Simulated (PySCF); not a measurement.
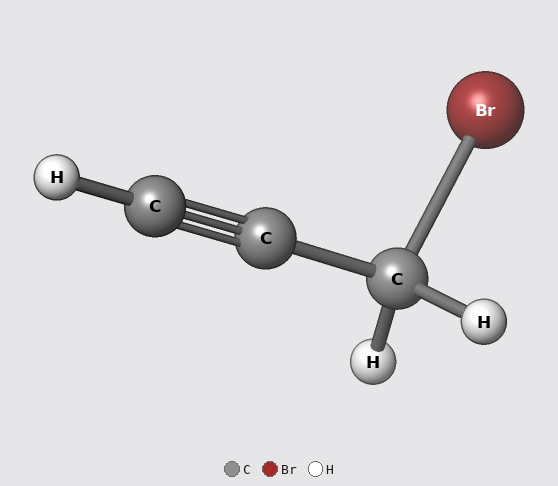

A ball-and-stick model of a molecule. Multiple sticks mark multiple bonds (one Kekulé form).

Computed geometry: PBE0-D3(BJ)/def2-SVP optimisation. No frequency run is at hand to confirm it as a minimum.

Give the formula.

C₃H₃Br, 7 atoms: 3 carbon, 3 hydrogen and 1 bromine.

Describe its rings.

It has no ring.

The PBE0-D3(BJ)/def2-SVP geometry optimisation behind this (7 atoms in its input) took 14 s (wall time) on one thread (processor not recorded).
